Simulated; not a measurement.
# Run report: BH2Cl, molecular dynamics (part 1 of 4)

System: BH2Cl.
Method: RHF/def2-SVP.

It belongs to a series of runs on one base structure; here: dynamics from the highest image of the converged band. Figures and captions count atoms from 1; the log counts them from 0 in places.

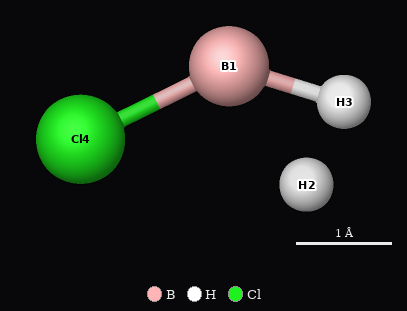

**Figure 1.** The starting structure (ball-and-stick view, seen on its broad side; atoms are numbered from 1 in the order of the input).

### Input
```yaml
crystal:
  periodic: [false, false, false]
  atoms:
    - { symbol: B, position_ang: [0.311162, -0.027505, -0.499649] }
    - { symbol: H, position_ang: [0.509849, 0.028617, 0.980516] }
    - { symbol: H, position_ang: [1.241279, -0.011435, 0.3612] }
    - { symbol: Cl, position_ang: [-1.430089, 0.010323, -0.476967] }
basis:
  gaussian: { orbitals: def2-SVP }
hamiltonian:
  xc: hf
md:
  timestep: 0.5
  n_steps: 200
  ensemble: nve
  temperature: 100.0
  initial_velocities: maxwell_boltzmann
  seed: 7819
```

Run as:
```bash
dft run input.yaml --threads 1 --pin off --max-ram 2048MiB --backend cpu --events-out ev --progress --plain --runs-dir out
```

### What the program printed
```
Engine: dft, aarch64-unknown-linux-gnu
Functional definition: HF
  exchange = exact_x
  correlation = 0
448 factors; integrals over basis functions are off by at most 3.5e-4 eV
mean field evaluation 1: about -13197.5556 eV, gradient 1.2e1 eV
mean field evaluation 2: about -13197.5577 eV, gradient 1.2e1 eV
mean field evaluation 4: about -13198.2814 eV, gradient 1.7e0 eV
mean field evaluation 8: about -13198.3089 eV, gradient 8.7e-4 eV
mean field -13198.30889649 eV, -485.0289058109 hartree, gradient 1.2e-5 eV, S^2 0.000000; 0 other end points of the search recorded, 0 dependent functions left out
the calculation of the forces begins
reference -13198.30889649 eV, -485.0289058109 hartree; 12, 12 occupied and 30, 30 virtual orbitals, 448 factors
md step     0: t =     0.00 fs  T =   100.0 K  F+E_penalty+E_count = -13198.30889649 eV  E_kin = 0.025852 eV  conserved = -13198.28304449 eV  (28 SCF iters)
these checks for a lower state are left out or cut short: starts, cluster_reference, orbital_swaps, neighbouring_geometries, increment
448 factors; integrals over basis functions are off by at most 3.5e-4 eV
mean field evaluation 16: about -13198.3080 eV, gradient 1.2e-4 eV
mean field -13198.30796204 eV, -485.0288714704 hartree, gradient 2.1e-5 eV, S^2 0.000000; 0 other end points of the search recorded, 0 dependent functions left out
the calculation of the forces begins
reference -13198.30796204 eV, -485.0288714704 hartree; 12, 12 occupied and 30, 30 virtual orbitals, 448 factors
md step     1: t =     0.50 fs  T =    96.4 K  F+E_penalty+E_count = -13198.30796204 eV  E_kin = 0.024928 eV  conserved = -13198.28303433 eV  (27 SCF iters)
[... from here on the SCF iterations and repeated set-up lines of each step are left out, up to the last step ...]
md step     2: t =     1.00 fs  T =    89.2 K  F+E_penalty+E_count = -13198.30607296 eV  E_kin = 0.023056 eV  conserved = -13198.28301706 eV  (26 SCF iters)
md step     3: t =     1.50 fs  T =    79.3 K  F+E_penalty+E_count = -13198.30349311 eV  E_kin = 0.020497 eV  conserved = -13198.28299592 eV  (26 SCF iters)
md step     4: t =     2.00 fs  T =    68.0 K  F+E_penalty+E_count = -13198.30055078 eV  E_kin = 0.017577 eV  conserved = -13198.28297424 eV  (26 SCF iters)
md step     5: t =     2.50 fs  T =    56.6 K  F+E_penalty+E_count = -13198.29758588 eV  E_kin = 0.014631 eV  conserved = -13198.28295494 eV  (22 SCF iters)
md step     6: t =     3.00 fs  T =    46.3 K  F+E_penalty+E_count = -13198.29490302 eV  E_kin = 0.011963 eV  conserved = -13198.28294021 eV  (21 SCF iters)
md step     7: t =     3.50 fs  T =    37.9 K  F+E_penalty+E_count = -13198.29273575 eV  E_kin = 0.009804 eV  conserved = -13198.28293135 eV  (20 SCF iters)
md step     8: t =     4.00 fs  T =    32.1 K  F+E_penalty+E_count = -13198.29122486 eV  E_kin = 0.008296 eV  conserved = -13198.28292878 eV  (22 SCF iters)
md step     9: t =     4.50 fs  T =    28.9 K  F+E_penalty+E_count = -13198.29041145 eV  E_kin = 0.007479 eV  conserved = -13198.28293204 eV  (22 SCF iters)
md step    10: t =     5.00 fs  T =    28.3 K  F+E_penalty+E_count = -13198.29024364 eV  E_kin = 0.007304 eV  conserved = -13198.28294002 eV  (22 SCF iters)
md step    11: t =     5.50 fs  T =    29.6 K  F+E_penalty+E_count = -13198.29059456 eV  E_kin = 0.007643 eV  conserved = -13198.28295111 eV  (23 SCF iters)
md step    12: t =     6.00 fs  T =    32.2 K  F+E_penalty+E_count = -13198.29128815 eV  E_kin = 0.008325 eV  conserved = -13198.28296351 eV  (22 SCF iters)
md step    13: t =     6.50 fs  T =    35.4 K  F+E_penalty+E_count = -13198.29212859 eV  E_kin = 0.009153 eV  conserved = -13198.28297541 eV  (22 SCF iters)
md step    14: t =     7.00 fs  T =    38.5 K  F+E_penalty+E_count = -13198.29292938 eV  E_kin = 0.009944 eV  conserved = -13198.28298529 eV  (22 SCF iters)
md step    15: t =     7.50 fs  T =    40.8 K  F+E_penalty+E_count = -13198.29353834 eV  E_kin = 0.010546 eV  conserved = -13198.28299198 eV  (22 SCF iters)
md step    16: t =     8.00 fs  T =    42.0 K  F+E_penalty+E_count = -13198.29385586 eV  E_kin = 0.010861 eV  conserved = -13198.28299472 eV  (22 SCF iters)
md step    17: t =     8.50 fs  T =    42.0 K  F+E_penalty+E_count = -13198.29384538 eV  E_kin = 0.010852 eV  conserved = -13198.28299357 eV  (28 SCF iters)
md step    18: t =     9.00 fs  T =    40.8 K  F+E_penalty+E_count = -13198.29353421 eV  E_kin = 0.010545 eV  conserved = -13198.28298883 eV  (23 SCF iters)
md step    19: t =     9.50 fs  T =    38.8 K  F+E_penalty+E_count = -13198.29300664 eV  E_kin = 0.010025 eV  conserved = -13198.28298135 eV  (23 SCF iters)
md step    20: t =    10.00 fs  T =    36.4 K  F+E_penalty+E_count = -13198.29238860 eV  E_kin = 0.009416 eV  conserved = -13198.28297249 eV  (23 SCF iters)
md step    21: t =    10.50 fs  T =    34.3 K  F+E_penalty+E_count = -13198.29182564 eV  E_kin = 0.008862 eV  conserved = -13198.28296382 eV  (22 SCF iters)
md step    22: t =    11.00 fs  T =    32.9 K  F+E_penalty+E_count = -13198.29145772 eV  E_kin = 0.008501 eV  conserved = -13198.28295688 eV  (21 SCF iters)
md step    23: t =    11.50 fs  T =    32.7 K  F+E_penalty+E_count = -13198.29139571 eV  E_kin = 0.008443 eV  conserved = -13198.28295265 eV  (21 SCF iters)
md step    24: t =    12.00 fs  T =    33.9 K  F+E_penalty+E_count = -13198.29170707 eV  E_kin = 0.008756 eV  conserved = -13198.28295118 eV  (31 SCF iters)
md step    25: t =    12.50 fs  T =    36.6 K  F+E_penalty+E_count = -13198.29241624 eV  E_kin = 0.009465 eV  conserved = -13198.28295144 eV  (22 SCF iters)
md step    26: t =    13.00 fs  T =    40.9 K  F+E_penalty+E_count = -13198.29352116 eV  E_kin = 0.010570 eV  conserved = -13198.28295161 eV  (24 SCF iters)
md step    27: t =    13.50 fs  T =    46.7 K  F+E_penalty+E_count = -13198.29502102 eV  E_kin = 0.012071 eV  conserved = -13198.28294976 eV  (24 SCF iters)
md step    28: t =    14.00 fs  T =    54.2 K  F+E_penalty+E_count = -13198.29694526 eV  E_kin = 0.014001 eV  conserved = -13198.28294456 eV  (28 SCF iters)
md step    29: t =    14.50 fs  T =    63.6 K  F+E_penalty+E_count = -13198.29937343 eV  E_kin = 0.016438 eV  conserved = -13198.28293568 eV  (27 SCF iters)
md step    30: t =    15.00 fs  T =    75.5 K  F+E_penalty+E_count = -13198.30243956 eV  E_kin = 0.019516 eV  conserved = -13198.28292378 eV  (27 SCF iters)
md step    31: t =    15.50 fs  T =    90.6 K  F+E_penalty+E_count = -13198.30632197 eV  E_kin = 0.023412 eV  conserved = -13198.28291003 eV  (28 SCF iters)
md step    32: t =    16.00 fs  T =   109.6 K  F+E_penalty+E_count = -13198.31122612 eV  E_kin = 0.028331 eV  conserved = -13198.28289542 eV  (27 SCF iters)
md step    33: t =    16.50 fs  T =   133.4 K  F+E_penalty+E_count = -13198.31737206 eV  E_kin = 0.034493 eV  conserved = -13198.28287955 eV  (27 SCF iters)
md step    34: t =    17.00 fs  T =   163.0 K  F+E_penalty+E_count = -13198.32500102 eV  E_kin = 0.042141 eV  conserved = -13198.28286045 eV  (27 SCF iters)
md step    35: t =    17.50 fs  T =   199.5 K  F+E_penalty+E_count = -13198.33441116 eV  E_kin = 0.051578 eV  conserved = -13198.28283362 eV  (27 SCF iters)
md step    36: t =    18.00 fs  T =   244.6 K  F+E_penalty+E_count = -13198.34603281 eV  E_kin = 0.063241 eV  conserved = -13198.28279177 eV  (25 SCF iters)
md step    37: t =    18.50 fs  T =   301.0 K  F+E_penalty+E_count = -13198.36054755 eV  E_kin = 0.077823 eV  conserved = -13198.28272487 eV  (27 SCF iters)
md step    38: t =    19.00 fs  T =   373.0 K  F+E_penalty+E_count = -13198.37905065 eV  E_kin = 0.096430 eV  conserved = -13198.28262033 eV  (27 SCF iters)
md step    39: t =    19.50 fs  T =   467.2 K  F+E_penalty+E_count = -13198.40325035 eV  E_kin = 0.120786 eV  conserved = -13198.28246456 eV  (27 SCF iters)
md step    40: t =    20.00 fs  T =   593.5 K  F+E_penalty+E_count = -13198.43568467 eV  E_kin = 0.153440 eV  conserved = -13198.28224497 eV  (27 SCF iters)
md step    41: t =    20.50 fs  T =   765.8 K  F+E_penalty+E_count = -13198.47992334 eV  E_kin = 0.197970 eV  conserved = -13198.28195380 eV  (26 SCF iters)
md step    42: t =    21.00 fs  T =  1002.3 K  F+E_penalty+E_count = -13198.54069964 eV  E_kin = 0.259105 eV  conserved = -13198.28159427 eV  (26 SCF iters)
md step    43: t =    21.50 fs  T =  1325.6 K  F+E_penalty+E_count = -13198.62388817 eV  E_kin = 0.342699 eV  conserved = -13198.28118892 eV  (26 SCF iters)
md step    44: t =    22.00 fs  T =  1761.6 K  F+E_penalty+E_count = -13198.73621127 eV  E_kin = 0.455420 eV  conserved = -13198.28079087 eV  (26 SCF iters)
md step    45: t =    22.50 fs  T =  2336.5 K  F+E_penalty+E_count = -13198.88452516 eV  E_kin = 0.604031 eV  conserved = -13198.28049439 eV  (26 SCF iters)
md step    46: t =    23.00 fs  T =  3071.7 K  F+E_penalty+E_count = -13199.07454206 eV  E_kin = 0.794103 eV  conserved = -13198.28043877 eV  (27 SCF iters)
md step    47: t =    23.50 fs  T =  3977.0 K  F+E_penalty+E_count = -13199.30893997 eV  E_kin = 1.028147 eV  conserved = -13198.28079329 eV  (27 SCF iters)
md step    48: t =    24.00 fs  T =  5041.6 K  F+E_penalty+E_count = -13199.58506829 eV  E_kin = 1.303357 eV  conserved = -13198.28171131 eV  (29 SCF iters)
md step    49: t =    24.50 fs  T =  6226.3 K  F+E_penalty+E_count = -13199.89287571 eV  E_kin = 1.609621 eV  conserved = -13198.28325423 eV  (27 SCF iters)
md step    50: t =    25.00 fs  T =  7460.9 K  F+E_penalty+E_count = -13200.21409647 eV  E_kin = 1.928784 eV  conserved = -13198.28531212 eV  (27 SCF iters)
md step    51: t =    25.50 fs  T =  8650.1 K  F+E_penalty+E_count = -13200.52379276 eV  E_kin = 2.236230 eV  conserved = -13198.28756325 eV  (26 SCF iters)
md step    52: t =    26.00 fs  T =  9691.1 K  F+E_penalty+E_count = -13200.79483827 eV  E_kin = 2.505334 eV  conserved = -13198.28950435 eV  (26 SCF iters)
md step    53: t =    26.50 fs  T = 10499.4 K  F+E_penalty+E_count = -13201.00488307 eV  E_kin = 2.714295 eV  conserved = -13198.29058828 eV  (25 SCF iters)
md step    54: t =    27.00 fs  T = 11037.1 K  F+E_penalty+E_count = -13201.14379908 eV  E_kin = 2.853324 eV  conserved = -13198.29047546 eV  (25 SCF iters)
md step    55: t =    27.50 fs  T = 11329.2 K  F+E_penalty+E_count = -13201.21810309 eV  E_kin = 2.928822 eV  conserved = -13198.28928067 eV  (24 SCF iters)
md step    56: t =    28.00 fs  T = 11454.6 K  F+E_penalty+E_count = -13201.24887585 eV  E_kin = 2.961241 eV  conserved = -13198.28763472 eV  (24 SCF iters)
md step    57: t =    28.50 fs  T = 11511.6 K  F+E_penalty+E_count = -13201.26237930 eV  E_kin = 2.975977 eV  conserved = -13198.28640237 eV  (24 SCF iters)
md step    58: t =    29.00 fs  T = 11571.4 K  F+E_penalty+E_count = -13201.27757041 eV  E_kin = 2.991441 eV  conserved = -13198.28612966 eV  (24 SCF iters)
md step    59: t =    29.50 fs  T = 11649.6 K  F+E_penalty+E_count = -13201.29834290 eV  E_kin = 3.011653 eV  conserved = -13198.28668978 eV  (24 SCF iters)
md step    60: t =    30.00 fs  T = 11712.7 K  F+E_penalty+E_count = -13201.31545610 eV  E_kin = 3.027969 eV  conserved = -13198.28748717 eV  (24 SCF iters)
md step    61: t =    30.50 fs  T = 11710.5 K  F+E_penalty+E_count = -13201.31536631 eV  E_kin = 3.027400 eV  conserved = -13198.28796679 eV  (24 SCF iters)
md step    62: t =    31.00 fs  T = 11607.9 K  F+E_penalty+E_count = -13201.28878686 eV  E_kin = 3.000871 eV  conserved = -13198.28791590 eV  (24 SCF iters)
md step    63: t =    31.50 fs  T = 11399.3 K  F+E_penalty+E_count = -13201.23437714 eV  E_kin = 2.946949 eV  conserved = -13198.28742827 eV  (24 SCF iters)
md step    64: t =    32.00 fs  T = 11105.8 K  F+E_penalty+E_count = -13201.15778274 eV  E_kin = 2.871064 eV  conserved = -13198.28671840 eV  (24 SCF iters)
md step    65: t =    32.50 fs  T = 10763.6 K  F+E_penalty+E_count = -13201.06859938 eV  E_kin = 2.782619 eV  conserved = -13198.28598080 eV  (24 SCF iters)
md step    66: t =    33.00 fs  T = 10413.4 K  F+E_penalty+E_count = -13200.97741282 eV  E_kin = 2.692074 eV  conserved = -13198.28533872 eV  (25 SCF iters)
md step    67: t =    33.50 fs  T = 10091.9 K  F+E_penalty+E_count = -13200.89380534 eV  E_kin = 2.608953 eV  conserved = -13198.28485211 eV  (26 SCF iters)
md step    68: t =    34.00 fs  T =  9828.2 K  F+E_penalty+E_count = -13200.82532131 eV  E_kin = 2.540782 eV  conserved = -13198.28453911 eV  (26 SCF iters)
md step    69: t =    34.50 fs  T =  9642.1 K  F+E_penalty+E_count = -13200.77707667 eV  E_kin = 2.492676 eV  conserved = -13198.28440018 eV  (27 SCF iters)
md step    70: t =    35.00 fs  T =  9543.7 K  F+E_penalty+E_count = -13200.75168250 eV  E_kin = 2.467249 eV  conserved = -13198.28443322 eV  (27 SCF iters)
md step    71: t =    35.50 fs  T =  9533.6 K  F+E_penalty+E_count = -13200.74926041 eV  E_kin = 2.464622 eV  conserved = -13198.28463882 eV  (27 SCF iters)
md step    72: t =    36.00 fs  T =  9602.4 K  F+E_penalty+E_count = -13200.76743067 eV  E_kin = 2.482404 eV  conserved = -13198.28502641 eV  (28 SCF iters)
md step    73: t =    36.50 fs  T =  9730.7 K  F+E_penalty+E_count = -13200.80119946 eV  E_kin = 2.515585 eV  conserved = -13198.28561461 eV  (27 SCF iters)
md step    74: t =    37.00 fs  T =  9888.2 K  F+E_penalty+E_count = -13200.84273227 eV  E_kin = 2.556303 eV  conserved = -13198.28642969 eV  (27 SCF iters)
md step    75: t =    37.50 fs  T = 10032.3 K  F+E_penalty+E_count = -13200.88104625 eV  E_kin = 2.593546 eV  conserved = -13198.28750001 eV  (25 SCF iters)
md step    76: t =    38.00 fs  T = 10106.9 K  F+E_penalty+E_count = -13200.90169261 eV  E_kin = 2.612839 eV  conserved = -13198.28885393 eV  (24 SCF iters)
md step    77: t =    38.50 fs  T = 10041.6 K  F+E_penalty+E_count = -13200.88648530 eV  E_kin = 2.595963 eV  conserved = -13198.29052192 eV  (25 SCF iters)
md step    78: t =    39.00 fs  T =  9751.5 K  F+E_penalty+E_count = -13200.81343692 eV  E_kin = 2.520954 eV  conserved = -13198.29248245 eV  (25 SCF iters)
md step    79: t =    39.50 fs  T =  9142.3 K  F+E_penalty+E_count = -13200.65793396 eV  E_kin = 2.363469 eV  conserved = -13198.29446508 eV  (26 SCF iters)
md step    80: t =    40.00 fs  T =  8133.6 K  F+E_penalty+E_count = -13200.39825141 eV  E_kin = 2.102688 eV  conserved = -13198.29556338 eV  (26 SCF iters)
md step    81: t =    40.50 fs  T =  6719.4 K  F+E_penalty+E_count = -13200.03095581 eV  E_kin = 1.737106 eV  conserved = -13198.29385025 eV  (25 SCF iters)
md step    82: t =    41.00 fs  T =  5080.7 K  F+E_penalty+E_count = -13199.60040685 eV  E_kin = 1.313472 eV  conserved = -13198.28693467 eV  (26 SCF iters)
md step    83: t =    41.50 fs  T =  3690.6 K  F+E_penalty+E_count = -13199.22957784 eV  E_kin = 0.954094 eV  conserved = -13198.27548360 eV  (26 SCF iters)
md step    84: t =    42.00 fs  T =  3212.9 K  F+E_penalty+E_count = -13199.09838632 eV  E_kin = 0.830608 eV  conserved = -13198.26777873 eV  (25 SCF iters)
md step    85: t =    42.50 fs  T =  4043.9 K  F+E_penalty+E_count = -13199.31869380 eV  E_kin = 1.045430 eV  conserved = -13198.27326390 eV  (26 SCF iters)
md step    86: t =    43.00 fs  T =  5880.9 K  F+E_penalty+E_count = -13199.80834820 eV  E_kin = 1.520320 eV  conserved = -13198.28802778 eV  (24 SCF iters)
md step    87: t =    43.50 fs  T =  7918.5 K  F+E_penalty+E_count = -13200.34679115 eV  E_kin = 2.047090 eV  conserved = -13198.29970142 eV  (24 SCF iters)
md step    88: t =    44.00 fs  T =  9451.7 K  F+E_penalty+E_count = -13200.74638669 eV  E_kin = 2.443451 eV  conserved = -13198.30293577 eV  (25 SCF iters)
md step    89: t =    44.50 fs  T = 10199.7 K  F+E_penalty+E_count = -13200.93707549 eV  E_kin = 2.636838 eV  conserved = -13198.30023736 eV  (25 SCF iters)
md step    90: t =    45.00 fs  T = 10226.6 K  F+E_penalty+E_count = -13200.93928660 eV  E_kin = 2.643776 eV  conserved = -13198.29551020 eV  (24 SCF iters)
md step    91: t =    45.50 fs  T =  9741.7 K  F+E_penalty+E_count = -13200.80945522 eV  E_kin = 2.518417 eV  conserved = -13198.29103776 eV  (24 SCF iters)
md step    92: t =    46.00 fs  T =  8965.3 K  F+E_penalty+E_count = -13200.60528037 eV  E_kin = 2.317699 eV  conserved = -13198.28758112 eV  (25 SCF iters)
md step    93: t =    46.50 fs  T =  8075.1 K  F+E_penalty+E_count = -13200.37271917 eV  E_kin = 2.087565 eV  conserved = -13198.28515390 eV  (25 SCF iters)
md step    94: t =    47.00 fs  T =  7198.2 K  F+E_penalty+E_count = -13200.14442947 eV  E_kin = 1.860886 eV  conserved = -13198.28354376 eV  (26 SCF iters)
md step    95: t =    47.50 fs  T =  6419.3 K  F+E_penalty+E_count = -13199.94205471 eV  E_kin = 1.659520 eV  conserved = -13198.28253493 eV  (28 SCF iters)
md step    96: t =    48.00 fs  T =  5790.5 K  F+E_penalty+E_count = -13199.77892618 eV  E_kin = 1.496959 eV  conserved = -13198.28196701 eV  (26 SCF iters)
md step    97: t =    48.50 fs  T =  5339.8 K  F+E_penalty+E_count = -13199.66216775 eV  E_kin = 1.380435 eV  conserved = -13198.28173233 eV  (26 SCF iters)
md step    98: t =    49.00 fs  T =  5076.5 K  F+E_penalty+E_count = -13199.59414568 eV  E_kin = 1.312388 eV  conserved = -13198.28175800 eV  (26 SCF iters)
md step    99: t =    49.50 fs  T =  4995.7 K  F+E_penalty+E_count = -13199.57348314 eV  E_kin = 1.291498 eV  conserved = -13198.28198495 eV  (25 SCF iters)
md step   100: t =    50.00 fs  T =  5081.2 K  F+E_penalty+E_count = -13199.59592906 eV  E_kin = 1.313585 eV  conserved = -13198.28234365 eV  (27 SCF iters)
md step   101: t =    50.50 fs  T =  5309.8 K  F+E_penalty+E_count = -13199.65541201 eV  E_kin = 1.372680 eV  conserved = -13198.28273193 eV  (25 SCF iters)
md step   102: t =    51.00 fs  T =  5657.5 K  F+E_penalty+E_count = -13199.74558832 eV  E_kin = 1.462585 eV  conserved = -13198.28300358 eV  (24 SCF iters)
md step   103: t =    51.50 fs  T =  6107.8 K  F+E_penalty+E_count = -13199.86199170 eV  E_kin = 1.578994 eV  conserved = -13198.28299734 eV  (22 SCF iters)
md step   104: t =    52.00 fs  T =  6659.7 K  F+E_penalty+E_count = -13200.00430576 eV  E_kin = 1.721674 eV  conserved = -13198.28263185 eV  (23 SCF iters)
md step   105: t =    52.50 fs  T =  7331.5 K  F+E_penalty+E_count = -13200.17738944 eV  E_kin = 1.895344 eV  conserved = -13198.28204515 eV  (23 SCF iters)
md step   106: t =    53.00 fs  T =  8152.4 K  F+E_penalty+E_count = -13200.38922034 eV  E_kin = 2.107570 eV  conserved = -13198.28165075 eV  (23 SCF iters)
md step   107: t =    53.50 fs  T =  9141.6 K  F+E_penalty+E_count = -13200.64522582 eV  E_kin = 2.363276 eV  conserved = -13198.28195002 eV  (22 SCF iters)
md step   108: t =    54.00 fs  T = 10283.7 K  F+E_penalty+E_count = -13200.94170554 eV  E_kin = 2.658544 eV  conserved = -13198.28316162 eV  (22 SCF iters)
md step   109: t =    54.50 fs  T = 11519.9 K  F+E_penalty+E_count = -13201.26316614 eV  E_kin = 2.978130 eV  conserved = -13198.28503614 eV  (22 SCF iters)
md step   110: t =    55.00 fs  T = 12759.5 K  F+E_penalty+E_count = -13201.58570664 eV  E_kin = 3.298584 eV  conserved = -13198.28712307 eV  (22 SCF iters)
```

The run behind this (4 atoms in its input) took 33 s of wall time on one thread of Arm Neoverse V2, with a peak memory of 0.072 GiB. The host was shared, and the program was a development build.
